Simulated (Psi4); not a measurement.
**Run report: CO, energy and gradient calculation**

- system: CO, SMILES [C-]#[O+]
- method: PBE/def2-TZVPP, RKS (Psi4 1.11)

The geometry comes from this level: PBE0-D4/def2-TZVP.

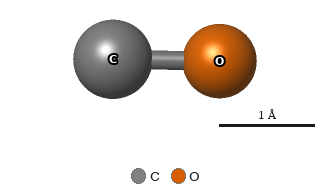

**Figure 1.** The input geometry (ball-and-stick view, seen at a tilt). Bond lengths as drawn: C–O 1.12 Å.

**Summary**

```tsv
quantity	value
outcome	converged
total energy	−113.233961 hartree
basis functions	62
largest force	1.576 eV/Å
HOMO	−8.99 eV
LUMO	−1.89 eV
dipole moment	0.25 D
hardware	1 thread of Intel Xeon (Sapphire Rapids), 16 GiB of memory available, shared host
wall time	2.3 s
peak memory	0.28 GiB
```

**Input file (co.inp)**
```
memory 1600 mb

molecule {
  0 1
  C      0.479900    -0.155100     0.247200
  O     -0.479900     0.155100    -0.247200
  symmetry c1
}

set {
  basis def2-TZVPP
  scf_type df
  guess sadno
}

result, w = gradient("pbe", return_wfn=True)
```

Run as:
```bash
psi4 co.inp co.out -n 1
```

**Log**
```
Psi4 1.11 release

gradient() will perform analytic gradient computation.

   => Loading Basis Set <=

    Name: DEF2-TZVPP
    Role: ORBITAL
    Keyword: BASIS

         ---------------------------------------------------------
                                   SCF
                              RKS Reference
                        1 Threads,   1525 MiB Core
         ---------------------------------------------------------

  ==> Geometry <==

    Molecular point group: c1
    Full point group: C_inf_v

    Geometry (in Angstrom), charge = 0, multiplicity = 1:

       Center              X                  Y                   Z               Mass
    ------------   -----------------  -----------------  -----------------  -----------------
         C           -0.000000000000    -0.000000000000     0.641815696848    12.000000000000
         O            0.000000000000     0.000000000000    -0.481514815512    15.994914619570

  Running in c1 symmetry.

  Rotational constants: A = ************  B =      1.94849  C =      1.94849 [cm^-1]
  Rotational constants: A = ************  B =  58414.15024  C =  58414.15024 [MHz]
  Nuclear repulsion =   22.611783293223233

  Charge       = 0
  Multiplicity = 1
  Electrons    = 14
  Nalpha       = 7
  Nbeta        = 7

  ==> Algorithm <==

  SCF Algorithm Type is DF.
  DIIS enabled.
  MOM disabled.
  Fractional occupation disabled.
  Guess Type is SADNO.
  Energy threshold   = 1.00e-08
  Density threshold  = 1.00e-08
  Integral threshold = 1.00e-12

  ==> Primary Basis <==

  Basis Set: DEF2-TZVPP
    Blend: DEF2-TZVPP
    Number of shells: 22
    Number of basis functions: 62
    Number of Cartesian functions: 72
    Spherical Harmonics?: true
    Max angular momentum: 3

  ==> DFT Potential <==

   => LibXC <=

    Version 7.1.2

   => Composite Functional: PBE <=

    PBE GGA Exchange-Correlation Functional

    Deriv               =              1
    GGA                 =           TRUE
    Meta                =          FALSE

    Exchange Hybrid     =          FALSE
    MP2 Hybrid          =          FALSE

   => Exchange Functionals <=

    1.0000     XC_GGA_X_PBE

   => Correlation Functionals <=

    1.0000     XC_GGA_C_PBE

   => LibXC Density Thresholds  <==

    XC_GGA_C_PBE:  1.00E-12
    XC_GGA_X_PBE:  1.00E-15

   => Molecular Quadrature <=

    Radial Scheme          =       TREUTLER
    Pruning Scheme         =           NONE
    Nuclear Scheme         =       TREUTLER

    Blocking Scheme        =         OCTREE
    BS radius alpha        =              1
    Pruning alpha          =              1
    Radial Points          =             75
    Spherical Points       =            302
    Total Points           =          43755
    Total Blocks           =            400
    Max Points             =            255
    Max Functions          =             62
    Weights Tolerance      =       1.00E-15

   => Loading Basis Set <=

    Name: (DEF2-TZVPP AUX)
    Role: JKFIT
    Keyword: DF_BASIS_SCF

  ==> Integral Setup <==

  DFHelper Memory: AOs need 0.005 GiB; user supplied 1.045 GiB.
  SCF_SUBTYPE=INCORE selected. In-core MEM_DF algorithm will be used.
  Using in-core AOs.

  ==> MemDFJK: Density-Fitted J/K Matrices <==

    J tasked:                   Yes
    K tasked:                    No
    wK tasked:                   No
    Memory [MiB]:              1069
    Algorithm:                 Core
    Schwarz Cutoff:           1E-12
    Mask sparsity (%):       0.0520
    Fitting Condition:        1E-10

   => Auxiliary Basis Set <=

  Basis Set: (DEF2-TZVPP AUX)
    Blend: DEF2-UNIVERSAL-JKFIT
    Number of shells: 50
    Number of basis functions: 152
    Number of Cartesian functions: 182
    Spherical Harmonics?: true
    Max angular momentum: 4

  Cached 100.0% of DFT collocation blocks in 0.073 [GiB].

  Minimum eigenvalue in the overlap matrix is 1.1769059533E-03.
  Reciprocal condition number of the overlap matrix is 2.4931972525E-04.
    Using symmetric orthogonalization.

  ==> Pre-Iterations <==

   -------------------------------------------------------
    Irrep   Nso     Nmo     Nalpha   Nbeta   Ndocc  Nsocc
   -------------------------------------------------------
     A         62      62       7       7       7       0
   -------------------------------------------------------
    Total      62      62       7       7       7       0
   -------------------------------------------------------

  ==> Iterations <==

                           Total Energy        Delta E     RMS |[F,P]|

   @DF-RKS iter   1:  -112.71508223916580   -1.12715e+02   2.08858e-02 ADIIS/DIIS
   @DF-RKS iter   2:  -113.05910359107907   -3.44021e-01   1.12437e-02 ADIIS/DIIS
   @DF-RKS iter   3:  -113.20862706448146   -1.49523e-01   4.44927e-03 ADIIS/DIIS
   @DF-RKS iter   4:  -113.19489870713190    1.37284e-02   5.28417e-03 ADIIS/DIIS
   @DF-RKS iter   5:  -113.23355735786144   -3.86587e-02   4.71799e-04 ADIIS/DIIS
   @DF-RKS iter   6:  -113.23396041709974   -4.03059e-04   2.48238e-05 DIIS
   @DF-RKS iter   7:  -113.23396142657479   -1.00948e-06   4.87934e-06 DIIS
   @DF-RKS iter   8:  -113.23396145935412   -3.27793e-08   3.35552e-07 DIIS
   @DF-RKS iter   9:  -113.23396145953500   -1.80876e-10   1.69003e-08 DIIS
   @DF-RKS iter  10:  -113.23396145953558   -5.82645e-13   2.66581e-09 DIIS
  Energy and wave function converged.

  ==> Post-Iterations <==

   Electrons on quadrature grid:
      Ntotal   =   13.9999997915 ; deviation = -2.085e-07

    Orbital Energies [Eh]
    ---------------------

    Doubly Occupied:

       1A    -18.855337     2A     -9.993452     3A     -1.078592
       4A     -0.517699     5A     -0.436320     6A     -0.436320
       7A     -0.330397

    Virtual:

       8A     -0.069287     9A     -0.069287    10A      0.096474
      11A      0.166748    12A      0.191440    13A      0.191440
      14A      0.336102    15A      0.442876    16A      0.442876
      17A      0.529027    18A      0.595194    19A      0.595194
      20A      0.662953    21A      0.807416    22A      0.807416
      23A      1.121463    24A      1.226220    25A      1.304706
      26A      1.304706    27A      1.343715    28A      1.432646
      29A      1.432646    30A      1.815790    31A      1.815790
      32A      2.095226    33A      2.479362    34A      2.479362
      35A      2.558624    36A      2.558624    37A      2.728603
      38A      2.728603    39A      2.749737    40A      2.852635
      41A      2.852636    42A      2.902483    43A      2.902483
      44A      2.993443    45A      3.546546    46A      3.546546
      47A      3.732204    48A      4.080803    49A      4.954720
      50A      4.954720    51A      5.360082    52A      5.360084
      53A      6.056982    54A      6.056982    55A      6.090708
      56A      6.090723    57A      6.349509    58A      6.531409
      59A      6.531409    60A      6.903991    61A     21.567813
      62A     43.077068

    Final Occupation by Irrep:
              A
    DOCC [     7 ]
    NA   [     7 ]
    NB   [     7 ]

  @DF-RKS Final Energy:  -113.23396145953558

   => Energetics <=

    Nuclear Repulsion Energy =             22.6117832932232332
    One-Electron Energy =                -198.5439841232066556
    Two-Electron Energy =                  76.4701734725619531
    DFT Exchange-Correlation Energy =     -13.7719341021141073
    Empirical Dispersion Energy =           0.0000000000000000
    VV10 Nonlocal Energy =                  0.0000000000000000
    Total Energy =                       -113.2339614595355783

Computation Completed

Properties will be evaluated at   0.000000,   0.000000,   0.000000 [a0]

Properties computed using the SCF density matrix

 Multipole Moments:

 ------------------------------------------------------------------------------------
     Multipole            Electronic (a.u.)      Nuclear  (a.u.)        Total (a.u.)
 ------------------------------------------------------------------------------------

 L = 1.  Multiply by 2.5417464519 to convert [e a0] to [Debye]
 Dipole X            :         -0.0000000            0.0000000           -0.0000000
 Dipole Y            :          0.0000000            0.0000000            0.0000000
 Dipole Z            :         -0.0965904           -0.0023137           -0.0989041
 Magnitude           :                                                    0.0989041

 ------------------------------------------------------------------------------------

	total time  =          1 seconds =       0.02 minutes

         ------------------------------------------------------------
                                   SCF GRAD
         ------------------------------------------------------------

  ==> Geometry <==

    Molecular point group: c1
    Full point group: C_inf_v

    Geometry (in Angstrom), charge = 0, multiplicity = 1:

       Center              X                  Y                   Z               Mass
    ------------   -----------------  -----------------  -----------------  -----------------
         C           -0.000000000000    -0.000000000000     0.641815696848    12.000000000000
         O            0.000000000000     0.000000000000    -0.481514815512    15.994914619570

  Nuclear repulsion =   22.611783293223233

  ==> Basis Set <==

  Basis Set: DEF2-TZVPP
    Blend: DEF2-TZVPP
    Number of shells: 22
    Number of basis functions: 62
    Number of Cartesian functions: 72
    Spherical Harmonics?: true
    Max angular momentum: 3

  ==> DFJKGrad: Density-Fitted SCF Gradients <==

    Gradient:                    1
    J tasked:                  Yes
    K tasked:                   No
    wK tasked:                  No
    Integrals threads:           1
    Memory [MiB]:             1144
    Schwarz Cutoff:          1E-12
    Fitting Condition:       1E-10

   => Auxiliary Basis Set <=

  Basis Set: (DEF2-TZVPP AUX)
    Blend: DEF2-UNIVERSAL-JKFIT
    Number of shells: 50
    Number of basis functions: 152
    Number of Cartesian functions: 182
    Spherical Harmonics?: true
    Max angular momentum: 4

  ==> DFT Potential <==

   => LibXC <=

    Version 7.1.2

   => Composite Functional: PBE <=

    PBE GGA Exchange-Correlation Functional

    Deriv               =              1
    GGA                 =           TRUE
    Meta                =          FALSE

    Exchange Hybrid     =          FALSE
    MP2 Hybrid          =          FALSE

   => Exchange Functionals <=

    1.0000     XC_GGA_X_PBE

   => Correlation Functionals <=

    1.0000     XC_GGA_C_PBE

   => LibXC Density Thresholds  <==

    XC_GGA_C_PBE:  1.00E-12
    XC_GGA_X_PBE:  1.00E-15

   => Molecular Quadrature <=

    Radial Scheme          =       TREUTLER
    Pruning Scheme         =           NONE
    Nuclear Scheme         =       TREUTLER

    Blocking Scheme        =         OCTREE
    BS radius alpha        =              1
    Pruning alpha          =              1
    Radial Points          =             75
    Spherical Points       =            302
    Total Points           =          43755
    Total Blocks           =            400
    Max Points             =            255
    Max Functions          =             62
    Weights Tolerance      =       1.00E-15

  -Total Gradient:
     Atom            X                  Y                   Z
    ------   -----------------  -----------------  -----------------
       1        0.000000000000    -0.000000000000    -0.030646013109
       2       -0.000000000000    -0.000000000000     0.030654801234

	total time  =          0 seconds =       0.00 minutes

    Psi4 run time: 0:00:01.45
```

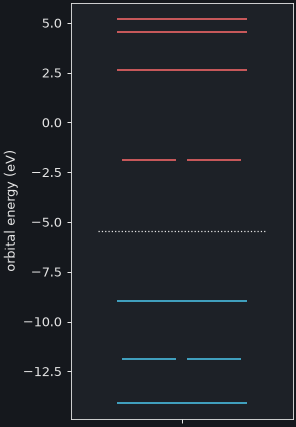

**Figure 2.** Orbital energies near the frontier; the dotted line parts filled from empty levels, and levels within 0.02 eV of each other stand side by side. Highest filled −8.99 eV, lowest empty −1.89 eV, 7.10 eV apart.
